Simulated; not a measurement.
**Run report: I³⁺, atomic calculation**

System: the iodine ion I³⁺ in the configuration [Kr] 4d8.5 5s2 5p3.5 (4d: 5 up, 3.5 down, 5p: 3 up, 0.5 down).
Method: scalar-relativistic Kohn-Sham, SCAN, spin-polarised, spherical densities, finite nucleus (the in-house radial solver).

## The input
```
Z 53
configuration [Kr] 4d8.5 5s2 5p3.5
relativity scalar-relativistic
functional scan,scan
spin polarised
nucleus finite rms 4.75 fm
c 137.035999084
```

Energies in input and log are in hartree, lengths in bohr (the nuclear radius in fm).

Hardware: 1 CPU thread, shared host.

## The program's output
```
1s      1   1.0000       -1216.00912543
2s      1   1.0000        -190.06904028
2p      1   3.0000        -170.63851348
3s      1   1.0000         -40.03587933
3p      1   3.0000         -33.68885174
3d      1   5.0000         -24.22409658
4s      1   1.0000          -8.50120189
4p      1   3.0000          -6.47814981
4d      1   5.0000          -3.50624987
5s      1   1.0000          -1.93382814
5p      1   3.0000          -1.43202222
1s      2   1.0000       -1216.00274446
2s      2   1.0000        -190.04715469
2p      2   3.0000        -170.61695282
3s      2   1.0000         -40.02327742
3p      2   3.0000         -33.67234176
3d      2   5.0000         -24.19835417
4s      2   1.0000          -8.40643900
4p      2   3.0000          -6.38505766
4d      2   3.5000          -3.41318391
5s      2   1.0000          -1.80613735
5p      2   0.5000          -1.31189413
Etot -7112.520493646515
Ekin 7466.093163609725
Encl -17127.31866068321
Eh 2729.045361595526
Exc -180.34035816855737
err 5.290916133285817e-06
it 28
```

## Orbitals

```tsv
orbital	occupation	energy (eV)	⟨r⟩ (bohr)	outer maximum (bohr)
1s up	1	−33089.3	0.02723	0.0175
1s down	1	−33089.1	0.02723	0.0175
2s up	1	−5172.0	0.1171	0.0990
2s down	1	−5171.4	0.1171	0.0990
2p up	3	−4643.3	0.1025	0.0795
2p down	3	−4642.7	0.1025	0.0795
3s up	1	−1089.4	0.3133	0.285
3s down	1	−1089.1	0.3132	0.285
3p up	3	−916.720	0.3116	0.279
3p down	3	−916.271	0.3115	0.279
3d up	5	−659.171	0.2884	0.232
3d down	5	−658.471	0.2884	0.232
4s up	1	−231.329	0.7343	0.679
4s down	1	−228.751	0.7348	0.679
4p up	3	−176.279	0.7823	0.711
4p down	3	−173.746	0.7827	0.712
4d up	5	−95.410	0.8918	0.767
4d down	3.5	−92.877	0.8910	0.767
5s up	1	−52.622	1.766	1.61
5s down	1	−49.148	1.766	1.60
5p up	3	−38.967	1.997	1.80
5p down	0.5	−35.698	2.022	1.81
```

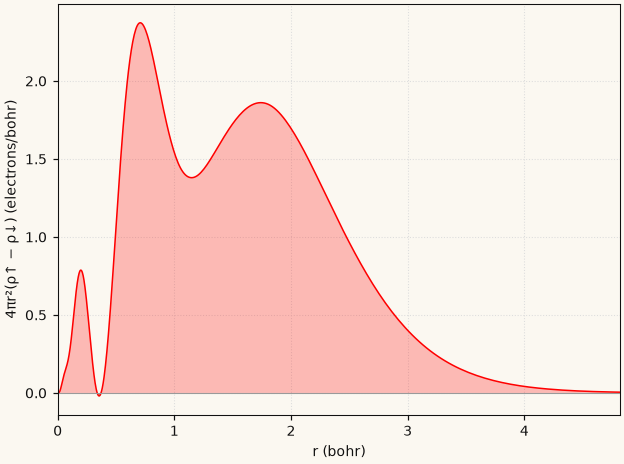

Fig. 1: The radial spin density. The curve integrates to 4 unpaired electrons, held by 4d (+1.5) and 5p (+2.5). Its largest value, 2.37 electrons/bohr, lies near r = 0.71 bohr. Regions of the opposite sign are negligible.

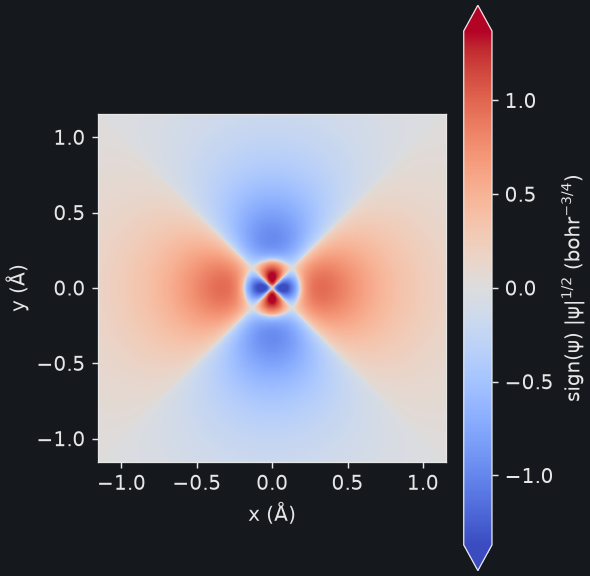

Fig. 2: One occupied orbital of down spin is shown. In the xy plane through the nucleus, the colour gives the signed square root of ψ. (1 bohr = 0.529 Å.) The radial function comes from the spherical calculation and is multiplied by a real spherical harmonic; the overall sign is chosen so that the largest lobe of P(r) is positive; at the scalar-relativistic level it is the large component. It is 4d(x²−y²) of down spin. It has two nodal planes at 45° to x and y and 1 radial node, at r = 0.353 bohr. The outermost maximum of P² lies at 0.767 bohr, ⟨r⟩ = 0.891 bohr, 90 % of the charge lies within 1.35 bohr, and the eigenvalue is −92.9 eV, with 3.5 electrons in the shell for this spin.

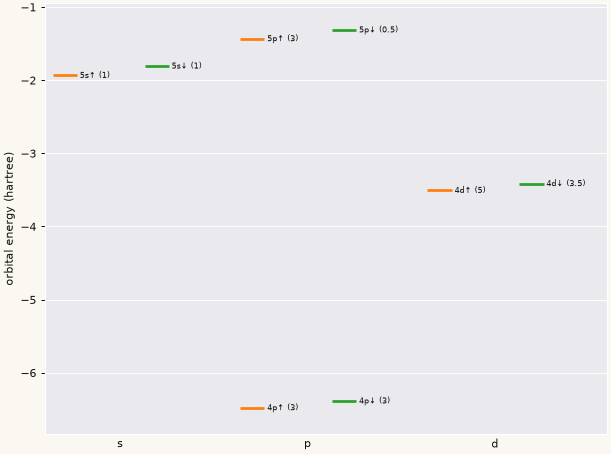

Fig. 3: The outer levels are drawn by angular momentum (occupations in brackets, up spins at the left of each column and down spins at the right). The highest occupied level is 5p down at −1.31 hartree. The highest 4 occupied levels, from the top down, are 5p down (−1.31 hartree), 5p up (−1.43 hartree), 5s down (−1.81 hartree), 5s up (−1.93 hartree). The largest exchange splitting (down less up) among the shells drawn in both spins is that of 5s, 0.128 hartree. The open 4d shell lies under a filled one.

## Key numbers

- outcome: converged
- total energy: −7112.5205 hartree
- kinetic energy: 7466.0932 hartree
- electron–nucleus energy: −17127.3187 hartree
- Hartree energy: 2729.0454 hartree
- exchange–correlation energy: −180.340358 hartree
- radius at density 0.001 e/bohr³: 3.66 bohr
- SCF iterations: 28
- wall time: 0.56 s
